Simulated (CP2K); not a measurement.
# BLYP-D3(BJ)/DZVP-MOLOPT-SR-GTH (core potential) run of Si2H4F2 (SMILES F[SiH2][SiH2]F)

What is the vertical singlet–triplet gap of Si2H4F2 at BLYP-D3(BJ)/DZVP-MOLOPT-SR-GTH (core potential)? 

The results are computed with CP2K 2026.2.

## 1. Starting point

Si2H4F2: 8 atoms, total charge 0, spin state singlet. SMILES: `F[SiH2][SiH2]F`. Geometry: relaxed at PBE0-D4/def2-TZVP. This is one conformer, not always the lowest.

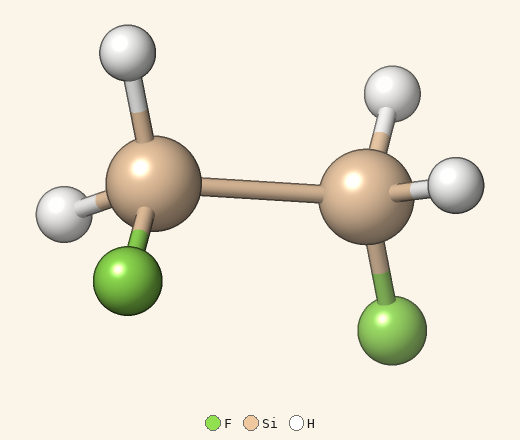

Viewed from a chosen angle; fluorine green, silicon light orange, hydrogen white.

## 2. A single-point energy at BLYP-D3(BJ)/DZVP-MOLOPT-SR-GTH (core potential)

File job.inp:

```
&GLOBAL
  PROJECT job
  RUN_TYPE ENERGY
  PRINT_LEVEL MEDIUM
&END GLOBAL

&FORCE_EVAL
  METHOD Quickstep
  &DFT
    BASIS_SET_FILE_NAME BASIS_MOLOPT
    POTENTIAL_FILE_NAME GTH_POTENTIALS
    ! Quickstep
    &QS
      METHOD GPW
      EPS_DEFAULT 1.0E-10
    &END QS
    ! real-space grids
    &MGRID
      CUTOFF 400
      REL_CUTOFF 50
      NGRIDS 4
    &END MGRID
    &POISSON
      PERIODIC NONE
      POISSON_SOLVER MULTIPOLE
    &END POISSON
    &SCF
      SCF_GUESS ATOMIC
      EPS_SCF 1.0E-06
      MAX_SCF 50
      &OT
        MINIMIZER CG
        PRECONDITIONER FULL_ALL
      &END OT
      &OUTER_SCF
        EPS_SCF 1.0E-06
        MAX_SCF 5
      &END OUTER_SCF
    &END SCF
    &XC
      &XC_FUNCTIONAL BLYP
      &END XC_FUNCTIONAL
      &VDW_POTENTIAL
        POTENTIAL_TYPE PAIR_POTENTIAL
        &PAIR_POTENTIAL
          TYPE DFTD3(BJ)
          PARAMETER_FILE_NAME dftd3.dat
          REFERENCE_FUNCTIONAL BLYP
          R_CUTOFF 15
        &END PAIR_POTENTIAL
      &END VDW_POTENTIAL
    &END XC
    &PRINT
      &MOMENTS
        PERIODIC F
        REFERENCE COM
        MAX_MOMENT 1
      &END MOMENTS
      &MO_CUBES
        NLUMO 1
        NHOMO -1
        WRITE_CUBE F
      &END MO_CUBES
      &HIRSHFELD OFF
      &END HIRSHFELD
    &END PRINT
  &END DFT
  &SUBSYS
    ! vacuum box
    &CELL
      ABC 10.7 10.9 9.8
      PERIODIC NONE
    &END CELL
    &COORD
      F     -1.934800     1.205800    -0.274500
      Si    -0.357800     1.128100     0.012400
      Si     0.358600    -1.109600     0.044100
      F      0.281000    -1.742000    -1.428800
      H      0.340100     1.914200    -1.037000
      H     -0.099800     1.743700     1.341600
      H      1.774800    -1.164000     0.495400
      H     -0.477100    -1.941900     0.946800
    &END COORD
    &TOPOLOGY
      &CENTER_COORDINATES
      &END CENTER_COORDINATES
    &END TOPOLOGY
    &KIND F
      BASIS_SET DZVP-MOLOPT-SR-GTH-q7
      POTENTIAL GTH-BLYP-q7
    &END KIND
    &KIND Si
      BASIS_SET DZVP-MOLOPT-SR-GTH-q4
      POTENTIAL GTH-BLYP-q4
    &END KIND
    &KIND H
      BASIS_SET DZVP-MOLOPT-SR-GTH-q1
      POTENTIAL GTH-BLYP-q1
    &END KIND
  &END SUBSYS
&END FORCE_EVAL
```

Launch:

```bash
$ OMP_NUM_THREADS=1 cp2k.psmp job.inp > job.out
```

The log of the run:

```text
CP2K| version string:                                       CP2K version 2026.2
[...]
 GLOBAL| Method name                                                        CP2K
[...]
 GLOBAL| Run type                                                         ENERGY
[...]
 DFT| Spin restricted Kohn-Sham (RKS) calculation                            RKS
 DFT| Multiplicity                                                             1
[...]
 DFT| Charge                                                                   0
[...]
 FUNCTIONAL| BECKE88:
 FUNCTIONAL| LYP:
[...]
 QS| Method:                                                                 GPW
[...]
 QS| Density cutoff [a.u.]:                                                200.0
[...]
 QS| Relative density cutoff [a.u.]:                                        25.0
[...]
                             - Atoms:                                          8
[...]
                             - Spherical basis functions:                     72
[...]
 Number of electrons:                                                         26
[...]
     1 OT CG       0.15E+00    1.0     0.19808446       -56.6191954628 -5.66E+01
[...]
    21 OT CG       0.96E-01    1.0     0.00000088       -58.7415985228 -1.65E-10
  *** SCF run converged in    21 steps ***
[...]
  Overlap energy of the core charge distribution:               0.00000004580321
  Self energy of the core charge distribution:               -155.43805041966971
  Core Hamiltonian energy:                                     42.91839929351553
  Hartree energy:                                              66.94952516341006
  Exchange-correlation energy:                                -13.15959298193664
  Dispersion energy:                                           -0.01187962390909
  Total energy:                                               -58.74159852278664
[...]
                     Mulliken Population Analysis
 #  Atom  Element  Kind  Atomic population                           Net charge
       1     F        1          7.342159                             -0.342159
       2     Si       2          3.730940                              0.269060
       3     Si       2          3.729481                              0.270519
       4     F        1          7.343261                             -0.343261
       5     H        3          0.962690                              0.037310
       6     H        3          0.964168                              0.035832
       7     H        3          0.964641                              0.035359
       8     H        3          0.962659                              0.037341
 # Total charge                             26.000000                  0.000000
[...]
  Dipole moment [Debye]
    X=  0.1304601E+01 Y=  0.4399126E+00 Z=  0.1382603E+01  Total=      1.9511784
[...]
 HOMO - LUMO gap [eV] :    5.547859
 ENERGY| Total FORCE_EVAL ( QS ) energy [hartree]            -58.741598522786639
[...]
```

Run time: 34 s. Hardware: 1 thread of Arm Neoverse V2, shared host; peak memory 0.91 GiB.

## 3. The triplet, same level

File job.inp:

```
&GLOBAL
    PROJECT_NAME job
    RUN_TYPE ENERGY
    PRINT_LEVEL MEDIUM
&END GLOBAL

&FORCE_EVAL
    METHOD QS
    &DFT
        BASIS_SET_FILE_NAME BASIS_MOLOPT
        POTENTIAL_FILE_NAME GTH_POTENTIALS
        MULTIPLICITY 3
        UNRESTRICTED_KOHN_SHAM T
        &QS
            METHOD GPW
            EPS_DEFAULT 1.0E-10
        &END QS
        &MGRID
            CUTOFF 400
            REL_CUTOFF 50
            NGRIDS 4
        &END MGRID
        # no periodic images
        &POISSON
            PERIODIC NONE
            POISSON_SOLVER MULTIPOLE
        &END POISSON
        # self-consistent field
        &SCF
            SCF_GUESS ATOMIC
            EPS_SCF 1.0E-06
            MAX_SCF 40
            &OT
                MINIMIZER DIIS
                PRECONDITIONER FULL_ALL
            &END OT
            &OUTER_SCF
                EPS_SCF 1.0E-06
                MAX_SCF 8
            &END OUTER_SCF
        &END SCF
        # functional
        &XC
            &XC_FUNCTIONAL BLYP
            &END XC_FUNCTIONAL
            &VDW_POTENTIAL
                POTENTIAL_TYPE PAIR_POTENTIAL
                &PAIR_POTENTIAL
                    TYPE DFTD3(BJ)
                    PARAMETER_FILE_NAME dftd3.dat
                    REFERENCE_FUNCTIONAL BLYP
                    R_CUTOFF 15
                &END PAIR_POTENTIAL
            &END VDW_POTENTIAL
        &END XC
        # extra output
        &PRINT
            &MOMENTS
                PERIODIC F
                REFERENCE COM
                MAX_MOMENT 1
            &END MOMENTS
            &MO_CUBES
                NLUMO 1
                NHOMO -1
                WRITE_CUBE F
            &END MO_CUBES
            &HIRSHFELD OFF
            &END HIRSHFELD
        &END PRINT
    &END DFT
    # structure
    &SUBSYS
        # vacuum box
        &CELL
            ABC 10.7 10.9 9.8
            PERIODIC NONE
        &END CELL
        &COORD
            F     -1.934800     1.205800    -0.274500
            Si    -0.357800     1.128100     0.012400
            Si     0.358600    -1.109600     0.044100
            F      0.281000    -1.742000    -1.428800
            H      0.340100     1.914200    -1.037000
            H     -0.099800     1.743700     1.341600
            H      1.774800    -1.164000     0.495400
            H     -0.477100    -1.941900     0.946800
        &END COORD
        &TOPOLOGY
            &CENTER_COORDINATES
            &END CENTER_COORDINATES
        &END TOPOLOGY
        &KIND F
            BASIS_SET DZVP-MOLOPT-SR-GTH-q7
            POTENTIAL GTH-BLYP-q7
        &END KIND
        &KIND Si
            BASIS_SET DZVP-MOLOPT-SR-GTH-q4
            POTENTIAL GTH-BLYP-q4
        &END KIND
        &KIND H
            BASIS_SET DZVP-MOLOPT-SR-GTH-q1
            POTENTIAL GTH-BLYP-q1
        &END KIND
    &END SUBSYS
&END FORCE_EVAL
```

Launch:

```bash
$ OMP_NUM_THREADS=1 cp2k.psmp -i job.inp -o job.out
```

The log of the run, shortened:

```text
CP2K| version string:                                       CP2K version 2026.2
[...]
 GLOBAL| Method name                                                        CP2K
[...]
 GLOBAL| Run type                                                         ENERGY
[...]
 DFT| Spin unrestricted (spin-polarized) Kohn-Sham calculation               UKS
 DFT| Multiplicity                                                             3
[...]
 DFT| Charge                                                                   0
[...]
 FUNCTIONAL| BECKE88:
 FUNCTIONAL| LYP:
[...]
 QS| Method:                                                                 GPW
[...]
 QS| Density cutoff [a.u.]:                                                200.0
[...]
 QS| Relative density cutoff [a.u.]:                                        25.0
[...]
                             - Atoms:                                          8
[...]
                             - Spherical basis functions:                     72
[...]
 Number of electrons:                                                         14
[...]
     1 OT DIIS     0.15E+00    1.9     0.12111197       -55.7625264031 -5.58E+01
[...]
    35 OT DIIS     0.15E+00    2.1     0.00000087       -58.5530739199 -1.04E-09
  *** SCF run converged in    35 steps ***
[...]
  Overlap energy of the core charge distribution:               0.00000004580321
  Self energy of the core charge distribution:               -155.43805041966971
  Core Hamiltonian energy:                                     42.88645279502356
  Hartree energy:                                              67.09637389048295
  Exchange-correlation energy:                                -13.08597060763181
  Dispersion energy:                                           -0.01187962390909
  Total energy:                                               -58.55307391990090
[...]
                     Mulliken Population Analysis
 #  Atom  Element  Kind  Atomic population (alpha,beta) Net charge  Spin moment
       1     F        1         3.652042     3.601296    -0.253338     0.050746
       2     Si       2         2.327470     1.525392     0.147137     0.802078
       3     Si       2         2.330568     1.524895     0.144537     0.805673
[...]
  Dipole moment [Debye]
    X=  0.9700588E+00 Y=  0.3318796E+00 Z=  0.1019539E+01  Total=      1.4458967
[...]
 HOMO - LUMO gap [eV] :    1.429056
 ENERGY| Total FORCE_EVAL ( QS ) energy [hartree]            -58.553073919900896
[...]
```

Run time: 2.7 min. Hardware: 1 thread of Arm Neoverse V2, shared host; peak memory 1.2 GiB.

## 4. What came out

At BLYP-D3(BJ)/DZVP-MOLOPT-SR-GTH (core potential):

| quantity | value |
| --- | --- |
| singlet: total energy | -58.74160 Eh |
| singlet: dipole moment | 1.95 D |
| singlet: HOMO energy | -7.08 eV |
| singlet: LUMO energy | -1.53 eV |
| singlet: HOMO–LUMO gap | 5.55 eV |
| singlet: dispersion energy | -31.19 kJ/mol |
| triplet: total energy | -58.55307 Eh |
| triplet: dipole moment | 1.45 D |
| triplet: HOMO energy (highest over α and β) | -2.34 eV |
| triplet: dispersion energy | -31.19 kJ/mol |
| triplet: ⟨S²⟩ | 2.002 |
| vertical energy of the triplet above the singlet | 5.130 eV |

What this shows: At this shape the triplet lies 5.13 eV (118 kcal/mol) above the singlet.
